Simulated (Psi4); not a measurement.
**Geometry relaxation of CH$_{2}$F$_{2}$O (part 1 of 2)**

System: CH$_{2}$F$_{2}$O, SMILES OC(F)F.
Method: PBE/pcseg-1, RKS, dispersion D4 (Psi4 1.11).

The atoms were displaced at random from an optimised geometry.

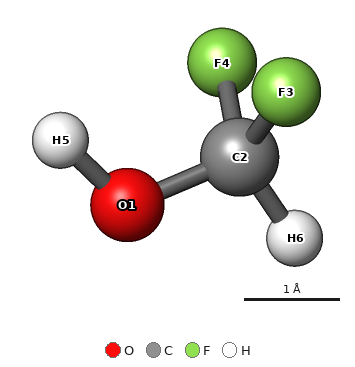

Fig. 1: The starting structure (ball-and-stick view, seen at a tilt; atoms are numbered from 1 in the order of the input).

Input (run_ase.py):
```python
import numpy as np
from ase.calculators.psi4 import Psi4
from ase import Atoms
from ase.optimize import BFGSLineSearch

a = Atoms(['O', 'C', 'F', 'F', 'H', 'H'], positions=[
    [0.114061, 0.957366, -0.404656],
    [0.138863, -0.139114, 0.313344],
    [0.838013, -1.082530, -0.218086],
    [-1.116710, -0.693513, 0.244894],
    [-0.090135, 0.818972, -1.447906],
    [0.401278, 0.208352, 1.328429],
])
calc = Psi4(atoms=a, method='pbe-d4', basis='pcseg-1', memory='1600MB', num_threads=1, charge=0, multiplicity=1, label='psi4-calc')
a.calc = calc

opt = BFGSLineSearch(a)
done = opt.run(fmax=0.05, steps=60)
print('converged:', done)
for s, p in zip(a.symbols, a.positions):
    print(f'{s:2s} {p[0]:12.6f} {p[1]:12.6f} {p[2]:12.6f}')
```

Launched with:
```bash
python run_ase.py
```

The program's output:
```
gradient() will perform analytic gradient computation.

   => Loading Basis Set <=

    Name: PCSEG-1
    Role: ORBITAL
    Keyword: BASIS

   => PBE-D4(BJ,EEQ)ATM: Empirical Dispersion <=

        a1 =       0.385750
        a2 =       4.806885
       alp =      16.000000
        s6 =       1.000000
        s8 =       0.959481
        s9 =       1.000000
        ga =       3.000000
        gc =       2.000000
        wf =       6.000000

         ---------------------------------------------------------
                                   SCF
                              RKS Reference
                        1 Threads,   1525 MiB Core
         ---------------------------------------------------------

  ==> Geometry <==

    Molecular point group: c1
    Full point group: C1

    Geometry (in Angstrom), charge = 0, multiplicity = 1:

       Center              X                  Y                   Z               Mass
    ------------   -----------------  -----------------  -----------------  -----------------
         O            0.150429142349     1.277359692995    -0.428804671194    15.994914619570
         C            0.106744509299     0.147726897034     0.325518123535    12.000000000000
         F            0.942490070275    -0.829062932282    -0.176119003579    18.998403162730
         F           -1.153406756687    -0.414831793075     0.330994510446    18.998403162730
         H           -0.083355299645     1.030572829222    -1.351294602432     1.007825032230
         H            0.400915225426     0.386371031409     1.361305568615     1.007825032230

  Running in c1 symmetry.

  Rotational constants: A =      0.32979  B =      0.32702  C =      0.18329 [cm^-1]
  Rotational constants: A =   9886.77200  B =   9803.89071  C =   5495.01014 [MHz]
  Nuclear repulsion =  132.978798336132854

  Charge       = 0
  Multiplicity = 1
  Electrons    = 34
  Nalpha       = 17
  Nbeta        = 17

  ==> Algorithm <==

  SCF Algorithm Type is DF.
  DIIS enabled.
  MOM disabled.
  Fractional occupation disabled.
  Guess Type is SAD.
  Energy threshold   = 1.00e-08
  Density threshold  = 1.00e-08
  Integral threshold = 1.00e-12

  ==> Primary Basis <==

  Basis Set: PCSEG-1
    Blend: PCSEG-1
    Number of shells: 30
    Number of basis functions: 66
    Number of Cartesian functions: 70
    Spherical Harmonics?: true
    Max angular momentum: 2

  ==> DFT Potential <==

   => LibXC <=

    Version 7.1.2

   => Composite Functional: PBE-D4BJEEQATM <=

    PBE GGA Exchange-Correlation Functional

    Deriv               =              1
    GGA                 =           TRUE
    Meta                =          FALSE

    Exchange Hybrid     =          FALSE
    MP2 Hybrid          =          FALSE

   => Exchange Functionals <=

    1.0000     XC_GGA_X_PBE

   => Correlation Functionals <=

    1.0000     XC_GGA_C_PBE

   => LibXC Density Thresholds  <==

    XC_GGA_C_PBE:  1.00E-12
    XC_GGA_X_PBE:  1.00E-15

   => Molecular Quadrature <=

    Radial Scheme          =       TREUTLER
    Pruning Scheme         =           NONE
    Nuclear Scheme         =       TREUTLER

    Blocking Scheme        =         OCTREE
    BS radius alpha        =              1
    Pruning alpha          =              1
    Radial Points          =             75
    Spherical Points       =            302
    Total Points           =         130522
    Total Blocks           =           1060
    Max Points             =            256
    Max Functions          =             65
    Weights Tolerance      =       1.00E-15

   => Loading Basis Set <=

    Name: (PCSEG-1 AUX)
    Role: JKFIT
    Keyword: DF_BASIS_SCF

  ==> Integral Setup <==

  DFHelper Memory: AOs need 0.013 GiB; user supplied 0.893 GiB.
  SCF_SUBTYPE=INCORE selected. In-core MEM_DF algorithm will be used.
  Using in-core AOs.

  ==> MemDFJK: Density-Fitted J/K Matrices <==

    J tasked:                   Yes
    K tasked:                    No
    wK tasked:                   No
    Memory [MiB]:               914
    Algorithm:                 Core
    Schwarz Cutoff:           1E-12
    Mask sparsity (%):       0.1377
    Fitting Condition:        1E-10

   => Auxiliary Basis Set <=

  Basis Set: (PCSEG-1 AUX)
    Blend: DEF2-UNIVERSAL-JKFIT
    Number of shells: 112
    Number of basis functions: 342
    Number of Cartesian functions: 408
    Spherical Harmonics?: true
    Max angular momentum: 4

  Cached 100.0% of DFT collocation blocks in 0.225 [GiB].

  Minimum eigenvalue in the overlap matrix is 1.2875655720E-02.
  Reciprocal condition number of the overlap matrix is 2.9532395730E-03.
    Using symmetric orthogonalization.

  ==> Pre-Iterations <==

  SCF Guess: Superposition of Atomic Densities via on-the-fly atomic UHF (no occupation information).

   -------------------------
    Irrep   Nso     Nmo
   -------------------------
     A         66      66
   -------------------------
    Total      66      66
   -------------------------

  ==> Iterations <==

                           Total Energy        Delta E     RMS |[F,P]|

   @DF-RKS iter SAD:  -313.56244641997222   -3.13562e+02   0.00000e+00
   @DF-RKS iter   1:  -313.69810045667958   -1.35654e-01   1.00252e-02 DIIS/ADIIS
   @DF-RKS iter   2:  -313.41912244727530    2.78978e-01   1.63762e-02 DIIS/ADIIS
   @DF-RKS iter   3:  -313.84952605021982   -4.30404e-01   2.31809e-03 DIIS/ADIIS
   @DF-RKS iter   4:  -313.85795861891069   -8.43257e-03   6.13400e-04 DIIS/ADIIS
   @DF-RKS iter   5:  -313.85832940953975   -3.70791e-04   3.12989e-04 DIIS/ADIIS
   @DF-RKS iter   6:  -313.85848880847357   -1.59399e-04   3.78700e-05 DIIS
   @DF-RKS iter   7:  -313.85849117779441   -2.36932e-06   4.72435e-06 DIIS
   @DF-RKS iter   8:  -313.85849121576894   -3.79745e-08   8.65030e-07 DIIS
   @DF-RKS iter   9:  -313.85849121646947   -7.00538e-10   5.90971e-07 DIIS
   @DF-RKS iter  10:  -313.85849121694866   -4.79190e-10   9.19305e-08 DIIS
   @DF-RKS iter  11:  -313.85849121696117   -1.25056e-11   7.86547e-09 DIIS
  Energy and wave function converged.

  ==> Post-Iterations <==

   Electrons on quadrature grid:
      Ntotal   =   34.0000008001 ; deviation = 8.001e-07

    Orbital Energies [Eh]
    ---------------------

    Doubly Occupied:

       1A    -24.262438     2A    -24.261349     3A    -18.798324
       4A    -10.093343     5A     -1.166853     6A     -1.102824
       7A     -0.995400     8A     -0.644020     9A     -0.539976
      10A     -0.504081    11A     -0.500096    12A     -0.403356
      13A     -0.371446    14A     -0.349917    15A     -0.347339
      16A     -0.330961    17A     -0.297121

    Virtual:

      18A      0.010549    19A      0.046626    20A      0.091705
      21A      0.106581    22A      0.182658    23A      0.357206
      24A      0.361037    25A      0.391341    26A      0.473355
      27A      0.496523    28A      0.643733    29A      0.762612
      30A      0.781519    31A      0.844797    32A      0.958735
      33A      0.966421    34A      1.030209    35A      1.138516
      36A      1.157545    37A      1.197184    38A      1.346533
      39A      1.360089    40A      1.537599    41A      1.616760
      42A      1.719760    43A      1.776753    44A      1.785138
      45A      1.816631    46A      1.882066    47A      2.055920
      48A      2.074766    49A      2.218679    50A      2.238686
      51A      2.251829    52A      2.351188    53A      2.356758
      54A      2.389087    55A      2.425772    56A      2.492661
      57A      2.595455    58A      2.637688    59A      2.677355
      60A      2.840120    61A      2.898350    62A      2.977895
      63A      3.081814    64A      3.165790    65A      3.213462
      66A      3.427858

    Final Occupation by Irrep:
              A
    DOCC [    17 ]
    NA   [    17 ]
    NB   [    17 ]

  @DF-RKS Final Energy:  -313.85849121696117

   => Energetics <=

    Nuclear Repulsion Energy =            132.9787983361328543
    One-Electron Energy =                -698.5277514777417309
    Two-Electron Energy =                 287.0265081669480196
    DFT Exchange-Correlation Energy =     -35.3337884629285455
    Empirical Dispersion Energy =          -0.0022577793717323
    VV10 Nonlocal Energy =                  0.0000000000000000
    Total Energy =                       -313.8584912169611698

Computation Completed

Properties will be evaluated at   0.000000,   0.000000,   0.000000 [a0]

Properties computed using the SCF density matrix

 Multipole Moments:

 ------------------------------------------------------------------------------------
     Multipole            Electronic (a.u.)      Nuclear  (a.u.)        Total (a.u.)
 ------------------------------------------------------------------------------------

 L = 1.  Multiply by 2.5417464519 to convert [e a0] to [Debye]
 Dipole X            :         -0.4580833            0.4973947            0.0393114
 Dipole Y            :         -2.2372106            2.5079127            0.2707021
 Dipole Z            :         -0.0283568           -0.1387779           -0.1671347
 Magnitude           :                                                    0.3205605

 ------------------------------------------------------------------------------------

	total time  =          2 seconds =       0.03 minutes

         ------------------------------------------------------------
                                   SCF GRAD
         ------------------------------------------------------------

  ==> Geometry <==

    Molecular point group: c1
    Full point group: C1

    Geometry (in Angstrom), charge = 0, multiplicity = 1:

       Center              X                  Y                   Z               Mass
    ------------   -----------------  -----------------  -----------------  -----------------
         O            0.150429142349     1.277359692995    -0.428804671194    15.994914619570
         C            0.106744509299     0.147726897034     0.325518123535    12.000000000000
         F            0.942490070275    -0.829062932282    -0.176119003579    18.998403162730
         F           -1.153406756687    -0.414831793075     0.330994510446    18.998403162730
         H           -0.083355299645     1.030572829222    -1.351294602432     1.007825032230
         H            0.400915225426     0.386371031409     1.361305568615     1.007825032230

  Nuclear repulsion =  132.978798336132854

  ==> Basis Set <==

  Basis Set: PCSEG-1
    Blend: PCSEG-1
    Number of shells: 30
    Number of basis functions: 66
    Number of Cartesian functions: 70
    Spherical Harmonics?: true
    Max angular momentum: 2

  ==> DFJKGrad: Density-Fitted SCF Gradients <==

    Gradient:                    1
    J tasked:                  Yes
    K tasked:                   No
    wK tasked:                  No
    Integrals threads:           1
    Memory [MiB]:             1144
    Schwarz Cutoff:          1E-12
    Fitting Condition:       1E-10

   => Auxiliary Basis Set <=

  Basis Set: (PCSEG-1 AUX)
    Blend: DEF2-UNIVERSAL-JKFIT
    Number of shells: 112
    Number of basis functions: 342
    Number of Cartesian functions: 408
    Spherical Harmonics?: true
    Max angular momentum: 4

  ==> DFT Potential <==

   => LibXC <=

    Version 7.1.2

   => Composite Functional: PBE-D4BJEEQATM <=

    PBE GGA Exchange-Correlation Functional

    Deriv               =              1
    GGA                 =           TRUE
    Meta                =          FALSE

    Exchange Hybrid     =          FALSE
    MP2 Hybrid          =          FALSE

   => Exchange Functionals <=

    1.0000     XC_GGA_X_PBE

   => Correlation Functionals <=

    1.0000     XC_GGA_C_PBE

   => LibXC Density Thresholds  <==

    XC_GGA_C_PBE:  1.00E-12
    XC_GGA_X_PBE:  1.00E-15

   => Molecular Quadrature <=

    Radial Scheme          =       TREUTLER
    Pruning Scheme         =           NONE
    Nuclear Scheme         =       TREUTLER

    Blocking Scheme        =         OCTREE
    BS radius alpha        =              1
    Pruning alpha          =              1
    Radial Points          =             75
    Spherical Points       =            302
    Total Points           =         130522
    Total Blocks           =           1060
    Max Points             =            256
    Max Functions          =             65
    Weights Tolerance      =       1.00E-15

  -Total Gradient:
     Atom            X                  Y                   Z
    ------   -----------------  -----------------  -----------------
       1       -0.000214872462     0.000138966713     0.000145881726
       2        0.000101522787     0.000532479745    -0.000434642529
       3       -0.000344740756    -0.000161339885     0.000302126796
       4        0.000461255301    -0.000133747956     0.000402558551
       5        0.000212904874     0.000097945564    -0.000456243779
       6       -0.000201086098    -0.000408909574     0.000124385743

	total time  =          1 seconds =       0.02 minutes
```

Standard output:
```
Step[ FC]     Time          Energy          fmax
BFGSLineSearch:    0[  0] 19:56:49    -8539.913935       5.1008
BFGSLineSearch:    1[  2] 19:57:01    -8540.413654       2.0293
BFGSLineSearch:    2[  4] 19:57:13    -8540.477656       1.0274
BFGSLineSearch:    3[  6] 19:57:25    -8540.511983       0.3988
BFGSLineSearch:    4[  8] 19:57:37    -8540.518584       0.2253
BFGSLineSearch:    5[ 10] 19:57:49    -8540.521488       0.2017
BFGSLineSearch:    6[ 12] 19:58:01    -8540.523763       0.0841
BFGSLineSearch:    7[ 14] 19:58:13    -8540.524181       0.0964
BFGSLineSearch:    8[ 16] 19:58:24    -8540.524562       0.0357
converged: True
O      0.137311     1.022397    -0.469913
C      0.093627    -0.107235     0.284410
F      0.929372    -1.084025    -0.217227
F     -1.166524    -0.669794     0.289886
H     -0.096473     0.775610    -1.392403
H      0.387798     0.131409     1.320197
```

Time and hardware: the Psi4 run behind this (6 atoms in its input) took 1.7 min of wall time on one thread of Intel Xeon Platinum 8559C (Emerald Rapids). The host was shared, so the time is rough.
